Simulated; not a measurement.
# Structure: VSi₂N₄ bilayer

VSi₂N₄ bilayer; a = 2.878 Å in the plane. This is the relaxed structure, by PBE+U with D3(BJ) dispersion.

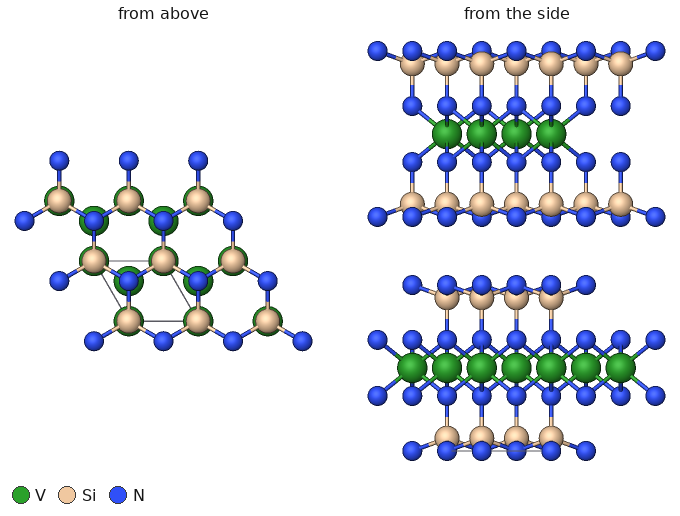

Two layers lie on one another. The gap between them, from the highest nuclei of one to the lowest of the next, measures 2.82 Å, and no bonds cross it. The closest atoms on its two sides are 3.27 Å apart. Each V has six N neighbours, 2.03 Å away, at the corners of a trigonal prism. Around each Si lie four N, at the corners of a tetrahedron, 1.74–1.75 Å away. Seen from above, the lower neighbours of V hide right under the upper ones, as in any trigonal prism that stands upright.

Cost of the run (cell relaxation, PBE+U-D3(BJ), spin-polarised, VSi2N4, 14 atoms, k-mesh 12×12×1, cutoff 420 eV): 6.8 min of wall time on 4 threads of Intel Xeon Platinum 8259CL at 2.50GHz (Skylake/Cascade Lake), shared host.
